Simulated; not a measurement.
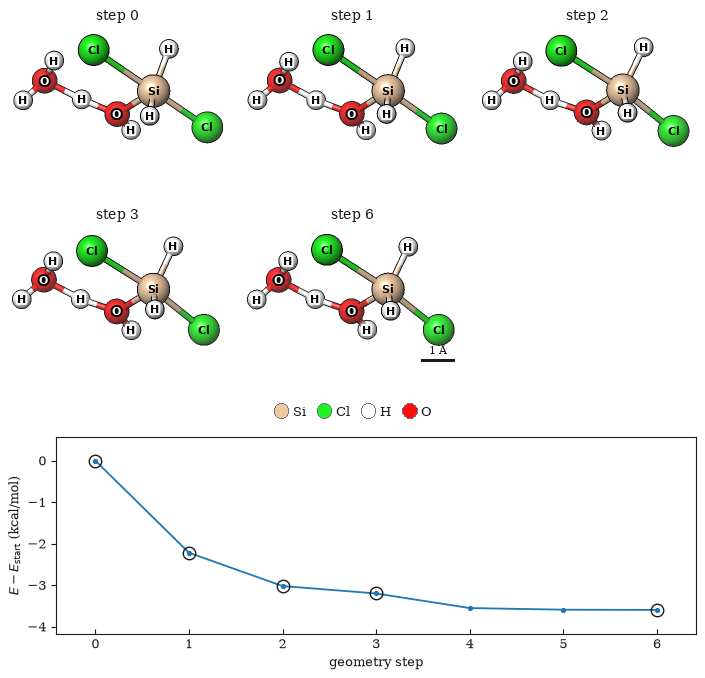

Frames of a constrained relaxation of SiH6O2Cl2, marked on the history of the run. A ball-and-stick model, seen from a free direction.

The reaction that was planned forms Si1–O7, H6–O9, Cl2–H8 and breaks Si1–Cl2, H6–O7, H8–O9 (atoms numbered from 1 in input order).

Level of theory: RKS PBE0-D4/def2-SVP. Settings: held fixed: the distance between atoms 1 (Si) and 7 (O), the distance between atoms 6 (H) and 9 (O), the distance between atoms 2 (Cl) and 8 (H), the distance between atoms 1 (Si) and 2 (Cl), the distance between atoms 6 (H) and 7 (O), the distance between atoms 8 (H) and 9 (O), counting from 1; force threshold 0.04 eV/Å; at most 150 steps.

Q: Describe the path.

A: The largest move after the best rigid fit is that of an H atom, 0.24 Å. Largest moves by element: H 0.24 Å, Cl 0.23 Å, O 0.06 Å, Si 0.03 Å. Some distances before and after: Cl–Si 2.127 → 2.200 Å, H–Si 1.451 → 1.475 Å. Among the angles between lasting bonds that change: H–Si–H 140.9° → 124.7°, H–Si–O 106.9° → 117.2°, H–Si–O 110.1° → 117.2°. Over 6 geometry steps the energy falls by 3.60 kcal/mol. Largest force component left free by the constraints: 0.53 eV/Å at the start, 0.014 eV/Å at the end. From step 0 to 1: an H atom moves most (0.10 Å), energy −2.22 kcal/mol. From step 1 to 2: an H atom moves most (0.20 Å), energy −0.80 kcal/mol. From step 2 to 3: an H atom moves most (0.11 Å), energy −0.18 kcal/mol. From step 3 to 6: an H atom moves most (0.06 Å), energy −0.40 kcal/mol.

```csv
step,"E − E(0), kcal/mol","largest force component, eV/Å"
0,0.00,0.5328
1,-2.22,0.2153
2,-3.02,0.4266
3,-3.20,0.3405
4,-3.55,0.0820
5,-3.59,0.0408
6,-3.60,0.0137
```

Timing: the PBE0-D4/def2-SVP run behind this (11 atoms in its input) took 25 s of wall time on 8 threads of Intel Xeon at 2.5 GHz. Launch command: `dft run in.yaml --threads 8 --pin off --events-out ev --progress --plain --max-ram 19148MiB`. The host was shared, and the program was a development build.
